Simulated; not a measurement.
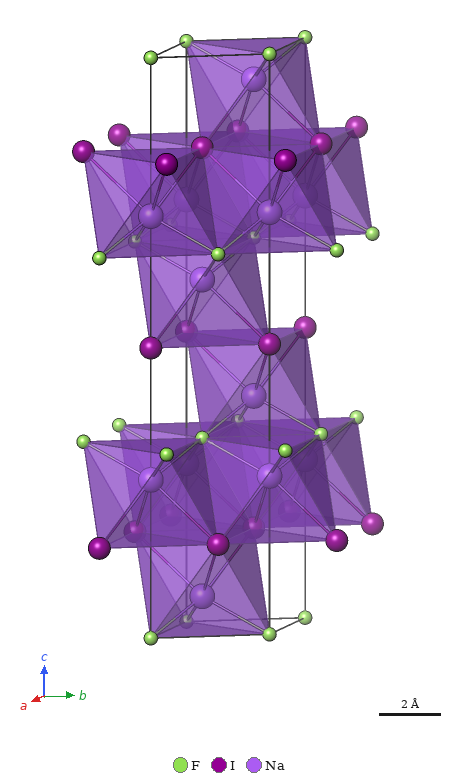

*The input geometry (polyhedral view of the cell 3 times as large as that of the calculation, set on its symmetry axes, seen slightly off an axis; polyhedra are completed across the faces of the cell). An atom can appear more than once, as a periodic image.*

**Run report: Na2IF, Wannier-function calculation**

- system: Na2IF (4 atoms in the cell)
- method: DFT, PBE, plane waves, PAW, no spin polarisation

The structure was built on a prototype by a generator; it need not be a known phase. The geometry comes from this level: r2SCAN. It belongs to a series of runs on one base structure; here: loose tolerance.

## Input file
```yaml
crystal:
  lattice:
    - [1.9984997355, 1.1538343603, 6.4127892864]
    - [-1.9984997355, 1.1538343603, 6.4127892864]
    - [0.0, -2.3076687206, 6.4127892864]
  atoms:
    - { symbol: F, position: [1.0, 0.0, 0.0] }
    - { symbol: I, position: [0.5, 0.5, 0.5] }
    - { symbol: Na, position: [0.2727987688, 0.2727987688, 0.2727987688] }
    - { symbol: Na, position: [0.7272012312, 0.7272012312, 0.7272012312] }
kpoints:
  mp_grid: { grid: [6, 6, 6] }
  band_path:
    path:
      - [[0.0, 0.0, 0.0], [0.5, 0.5, 0.5], [0.8117508339802, 0.1882491660198, 0.5]]
      - [[0.5, -0.1882491660198, 0.1882491660198], [0.5, 2.13794430402e-16, 2.286673265263e-16], [0.0, 0.0, 0.0], [0.3441245830099, -0.3441245830099, 1.150332763328e-17]]
      - [[0.6558754169901, -7.221561800807e-17, 0.3441245830099], [0.5, -2.799731217286e-16, 0.5], [0.0, 0.0, 0.0]]
    npoints: 10
hamiltonian:
  xc: pbe
scf:
  occupations: { method: fixed }
  n_extra_bands: 8
output:
  forces: false
  stress: false
  eigenvalues: true
  wannier:
    kmesh: [6, 6, 6]
    projections:
      - { species: Na, l: s, shell: 3 }
      - { species: F, l: p, shell: 2 }
      - { species: I, l: p, shell: 5 }
    minimise: true
    write_hr: true
    conv_tol: 0.001
    max_iter: 1000
    disentanglement: { window: [-5.44, 18.5], frozen_window: [-2.44, 7.3] }
```

## File wannier.win
```
! dft wannier90 interface
! projections by site (counted from 0) and shell: 2 3S, 3 3S, 0 2P, 1 5P
! states of the run's bands (counted from 1): 1-35
num_bands = 35
num_wann  = 8
num_iter  = 2000
conv_tol = 1e-3
conv_window = 5
dis_win_min = -5.44
dis_win_max = 18.5
dis_froz_min = -2.44
dis_froz_max = 7.3
dis_num_iter = 10000
guiding_centres = true
write_hr = true

begin unit_cell_cart
Ang
       1.9984997355291676       1.1538343602831602             6.4127892864
      -1.9984997355291676       1.1538343602831602             6.4127892864
                      0.0      -2.3076687205663204             6.4127892864
end unit_cell_cart

begin atoms_frac
F                        1.0                      0.0                      0.0
I                        0.5                      0.5                      0.5
Na              0.2727987688             0.2727987688             0.2727987688
Na              0.7272012312             0.7272012312             0.7272012312
end atoms_frac

mp_grid = 6 6 6
```

Launched with:
```bash
dft run input.yaml --threads 4 --pin off --max-ram 3686MiB --backend cpu --events-out ev --progress --plain --runs-dir out
```

## Output
```
basis.fft_grid_basis auto: the FFT boxes are laid along the combinations [[1, 0, -1], [0, 1, -1], [0, 0, 1]] of the cell's own vectors, 3.997, 3.997 and 6.815 Å long. The dense box has 27×27×48 points. Along the cell's own vectors, as sized, it would have 48×48×48, 3.16 times as many. Of the 12 symmetry operations that the crystal satisfies within crystal.symmetry.tolerance (time reversal apart; of a slab, those that keep its plane) the dense box along the cell's own vectors carries 12, and the one as laid loses 8 of those. basis.fft_grid_basis: typed keeps the cell's own vectors: state it where this run's energies or levels are differenced outside the engine with another run's, or held beside a run that keeps those vectors.
scf.n_extra_bands = 8 over 21 filled bands (N_el = 42.0): the run solves 29 bands
Engine: dft, aarch64-unknown-linux-gnu
Pseudopotentials: kind: paw
Pseudopotential: F, paw, valence charge 7, recommended cutoff 420 eV (normal), F.paw
Pseudopotential: I, paw, valence charge 17, recommended cutoff 420 eV (normal), I.paw
Pseudopotential: Na, paw, valence charge 9, recommended cutoff 420 eV (normal), Na.paw
Functional definition: PBE
  parameter kappa = 0.804
  parameter beta = 0.06672455060314922
  exchange = pbe_x(kappa = kappa, mu = beta*pi^2/3)
  correlation = pbe_c(beta = beta)
Crystal: 4 atoms, lattice volume = 88.725 Å³
Basis set: ecut = 420 eV, 1749 PW (Γ), FFT grids on a1−a3, a2−a3, a3
Bands: 29, of which v1, the nominal top of the filled ones, is band 21 counted from 1 (20 counted from 0)
Symmetry: 12 space group operations
Space group: R-3m (ITA 166), of the structure as read, at distance tolerance 4.5e-5 Å
k-points: 32 of 216
Non-local potential: F, projectors of the file, l = 0: 2, l = 1: 2, l = 2: 1
Non-local potential: I, projectors of the file, l = 0: 2, l = 1: 2, l = 2: 2, l = 3: 2
Non-local potential: Na, projectors of the file, l = 0: 3, l = 1: 2, l = 2: 1
PAW form: soft (Blöchl's): semilocal exchange-correlation on the pseudo side does not see the compensation charge
PAW one-centre angular grid: F, 110 points (default); XC on 64 Gauss nodes
PAW one-centre angular grid: I, 590 points (default); XC on 64 Gauss nodes
PAW one-centre angular grid: Na, 110 points (default); XC on 64 Gauss nodes
Initial density: superposition of atomic densities (neutral atoms: chi_scale 0, normalization atom), corrected by the library's trained network
Initial wavefunctions: pseudopotential atomic-orbital guess
Functional: x = pbe(κ = 0.804, μ = 0.2195149727645171), c = pbe(β = 0.06672455060314922)
SCF iter   1: F=—  HF=-11298.550290 eV  |F-HF|=—  |Δ(HF+E_count)|=         —  Δρ=8.09e-4  dr2=3.96e-4  ethr=1.77e-3  ⟨swp⟩=5.3  Hψ=3520  notcnv=0  defer=187
preconditioner: auto → Resta (q_TF=auto, 2.409 Å⁻¹)  ε∞=2.6  [insulator: Δε(μ)=1.947 eV  Ē_g=11.733 eV  n_scr=22 (ndim 8)  ℏωp=14.8 eV  f_vac=0.087  ε∞_Penn≈2.6]
SCF iter   2: F=—  HF=-11298.548932 eV  |F-HF|=—  |Δ(HF+E_count)|=   1.36e-3  Δρ=4.82e-4  dr2=1.85e-4  ethr=9.42e-7  ⟨swp⟩=3.0  Hψ=2114  notcnv=0  defer=192
SCF iter   3: F=—  HF=-11298.548998 eV  |F-HF|=—  |Δ(HF+E_count)|=   6.57e-5  Δρ=2.22e-4  dr2=4.90e-5  ethr=4.40e-7  ⟨swp⟩=2.0  Hψ=1474  notcnv=0  defer=192
SCF iter   4: F=—  HF=-11298.549056 eV  |F-HF|=—  |Δ(HF+E_count)|=   5.79e-5  Δρ=9.68e-5  dr2=8.08e-6  ethr=1.17e-7  ⟨swp⟩=2.0  Hψ=1505  notcnv=0  defer=192
SCF iter   5: F=—  HF=-11298.549054 eV  |F-HF|=—  |Δ(HF+E_count)|=   1.88e-6  Δρ=6.46e-5  dr2=2.57e-6  ethr=1.92e-8  ⟨swp⟩=2.0  Hψ=1445  notcnv=0  defer=192
SCF iter   6: F=-11298.549053 eV  HF=-11298.549053 eV  |F-HF|=6.17e-9  |Δ(HF+E_count)|=   1.10e-6  Δρ=8.52e-6  dr2=4.69e-8  ethr=2.38e-10  ⟨swp⟩=9.8  Hψ=6034  notcnv=0
SCF 1 converged in 6 iterations: F = -11298.549053 eV  dr2 = 4.69e-8
  greatest PAW one-centre occupation: 0.999 electrons in one spin orbital (limit 2), on the Na atom at site 3 (counted from 0), in its partial waves of l = 0
```

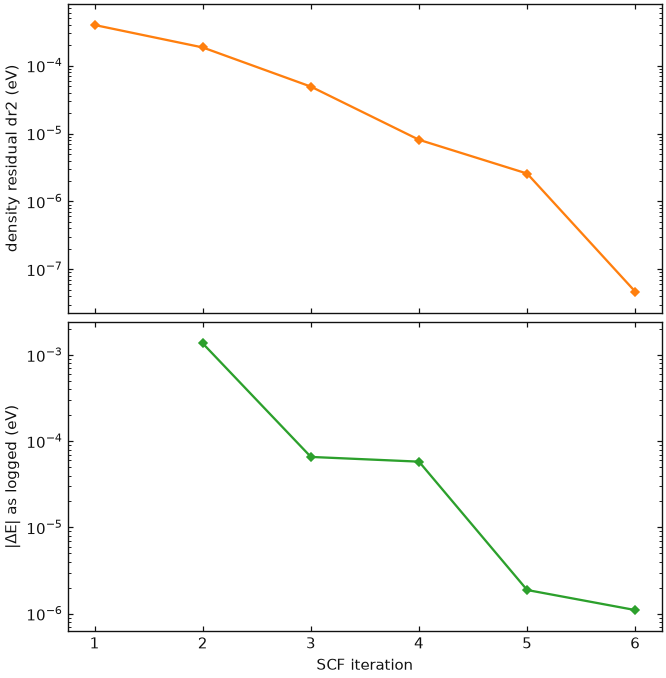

*Convergence of the self-consistent field: density residual dr2 and size of the energy change against the SCF iteration.*

The residual falls at every step.

```
NSCF: frozen V_eff on 73 k-points
NSCF: frozen V_eff on 35 k-points
the Wannier pass solved 35 of the 216 points of its mesh, and has the states at the others by symmetry: states obtained by the crystal's operations at points that were solved too leave a residual of 4.62e-13 eV (read by the count's bands and the next), within 8.33e-6 eV
NSCF: frozen V_eff on 35 k-points
the Wannier pass solved 35 of the 216 points of its mesh, and has the states at the others by symmetry: states obtained by the crystal's operations at points that were solved too leave a residual of 4.92e-13 eV (read by the count's bands and the next), within 8.33e-6 eV
NSCF: frozen V_eff on 35 k-points
the Wannier pass solved 35 of the 216 points of its mesh, and has the states at the others by symmetry: states obtained by the crystal's operations at points that were solved too leave a residual of 4.02e-13 eV (read by the count's bands and the next), within 8.33e-6 eV
SCF converged after 6 iterations
Free energy (F): -11298.549053 eV
Harris-Foulkes:  -11298.549053 eV  (|F-HF|=6.17e-9)
Internal energy: -11298.549053 eV  (E = F + TS)
E sigma→0 (E₀):  -11298.549053 eV
Fermi energy:    4.559818 eV
--- Per-component energies (eV) ---
  E_band       = -830.953389
  E_kinetic    = 638.409691
  E_local      = -4924.881502  (includes V_loc(G=0)·N_el)
  E_nonlocal   = 213.425575
  E_hartree    = 2069.541410
  E_xc         = -287.676323
  E_vxc        = -333.457466  (∫ρ·V_xc dr)
  E_paw        = -5543.677240  (= ΣΔE_a)
  E_vpaw       = -563.522772  (= ΣTr[D̂ρ^β])
  E_aug_tail   = 0.002095  (compensation charges beyond the density's cutoff)
  E_ewald      = -3463.692760
  E_smearing   = -0.000000  (= −TS)
  E_closure    = 0.000000  (closes the sum)
  Σ components = -11298.549053   (vs F -11298.549053, Δ=0.00e0)
--- Band table (eV; the first three rows and the last of 32) ---
  k-point 0: bands = ["-46.8519", "-46.8463", "-39.2338", "-39.2196", "-39.2196", "-39.1667", "-39.1667", "-18.8367", "-18.7629", "-18.7588", "-18.7588", "-18.7437", "-18.7437", "-17.3271", "-7.4299", "0.6164", "1.0380", "1.0380", "2.5047", "4.5598", "4.5598", "6.5013", "10.2865", "13.1036", "13.1036", "13.4153", "14.2489", "14.2489", "14.7935"]
  k-point 1: bands = ["-46.8514", "-46.8465", "-39.2336", "-39.2197", "-39.2196", "-39.1666", "-39.1663", "-18.8344", "-18.7737", "-18.7611", "-18.7565", "-18.7495", "-18.7433", "-17.3151", "-7.2989", "0.7425", "0.9049", "1.0177", "2.5230", "3.4989", "4.3386", "7.0870", "11.1378", "11.9881", "12.5529", "13.5562", "13.7690", "14.0838", "15.0039"]
  k-point 2: bands = ["-46.8503", "-46.8471", "-39.2332", "-39.2199", "-39.2197", "-39.1666", "-39.1655", "-18.8317", "-18.7912", "-18.7652", "-18.7630", "-18.7510", "-18.7430", "-17.2919", "-7.0088", "0.6611", "0.9780", "1.0059", "2.0049", "2.5989", "3.9531", "8.3576", "10.3689", "10.5952", "12.3346", "13.4357", "14.0605", "14.6432", "15.5940"]
  k-point 31: bands = ["-46.8519", "-46.8463", "-39.2338", "-39.2196", "-39.2196", "-39.1667", "-39.1667", "-18.8332", "-18.7669", "-18.7589", "-18.7589", "-18.7436", "-18.7436", "-17.3266", "-7.4314", "1.0400", "1.0400", "1.0544", "1.6848", "4.5500", "4.5500", "8.2362", "9.7040", "10.8003", "13.1621", "13.1621", "14.6810", "15.0700", "15.0700"]
Wannier search: line search 1 of at most 1000: gauge-dependent spread (as the search counts it) 0.2333062 Å², largest recent change 3.0e-1 Å² and fall left 8.9e-5 Å² against conv_tol 1.0e-3 Å², 0 stops escaped
```

## File wannier.spreads.toml
```
omega_i_ang2 = 15.008319008658646
omega_d_ang2 = 0.006706328476066343
omega_od_ang2 = 0.2259308032166046
omega_total_ang2 = 15.240956140351317
least_projectability = 0.4246902849920235
b_vectors_match_mmn = true
n_iter = 6
converged = true
rejected_fitted_steps = 0
dis_converged = true
dis_n_iter = 902
dis_n_moved = 0
dis_level_miss = 0.002581589722315838

[[wannier]]
r = [1.9984997342465196, 1.153834359536098, 6.412789285164642]
spread = 0.6041355587377808

[[wannier]]
r = [1.998499736391005, 1.1538343514532103, 6.412789289866957]
spread = 0.6055457278677849

[[wannier]]
r = [1.9984997312025845, 1.1538343602299335, 6.412789284453787]
spread = 0.6056510891605242

[[wannier]]
r = [-0.00000000391986978672189, -0.0000000067607522389261855, 9.619183905369418]
spread = 2.1578260809821757

[[wannier]]
r = [-0.00000000011411625490431665, -0.0000000068126344089861225, 9.619183945107233]
spread = 2.158207342630618

[[wannier]]
r = [-0.000000016636292654851843, -0.000000028363292474789417, 9.619183913847117]
spread = 2.192216027398416

[[wannier]]
r = [-0.0000001706364307359634, -0.000026253796138325625, 13.950513022904973]
spread = 3.458687135741428

[[wannier]]
r = [-0.00000017024481484266367, 0.000025563109585480117, 5.287854640767014]
spread = 3.4586871778309813

[[curvature_check]]
after_line_search = 6
omega_tilde_before_ang2 = 0.23263713169267095
krylov_steps = 27
lowest_ritz_value_ang2 = -0.0003181334788009438
residual_ang2 = 9.111252973892875e-20
settled = true
first_negative_step = 4
curvature_along_ang2 = -0.0009459409461369323
angle_rad = 0.0
omega_tilde_lowest_ang2 = 0.23263713169267095
outcome = "no-descent"
```

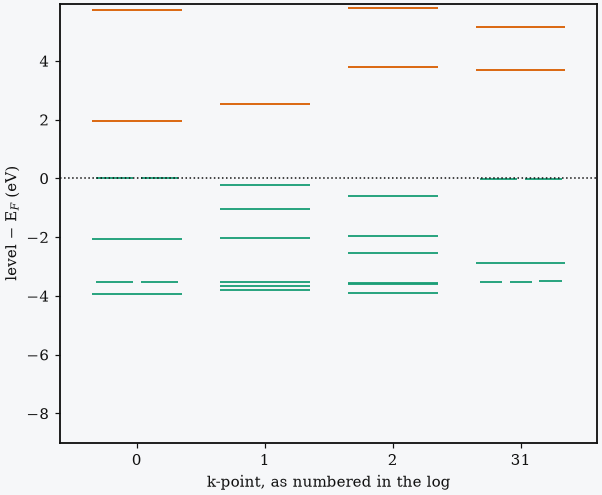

*Kohn–Sham levels near the Fermi level (dotted) at the few k-points that the log prints; levels within 0.02 eV of each other stand side by side.*

Among these points the highest filled and lowest empty levels are 1.94 eV apart, which is the gap on the mesh.

## Key numbers

```json
{"quantity": "outcome", "value": "converged"}
{"quantity": "space group (tolerance 0.01 Å)", "value": "R-3m (166)"}
{"quantity": "electrons treated", "value": "42"}
{"quantity": "free energy", "value": "−11298.5491 eV"}
{"quantity": "total spread of the Wannier functions", "value": "15.241 Å²"}
{"quantity": "Fermi energy", "value": "4.560 eV"}
{"quantity": "gap on the k-point mesh", "value": "1.94 eV"}
{"quantity": "hardware", "value": "4 threads of Arm Neoverse V2, 24 GiB of memory available, shared host"}
{"quantity": "wall time", "value": "12 s (CPU time 42 s)"}
{"quantity": "peak memory", "value": "0.62 GiB"}
```

## Notes

Settings chosen away from the usual ones: loose tolerance.
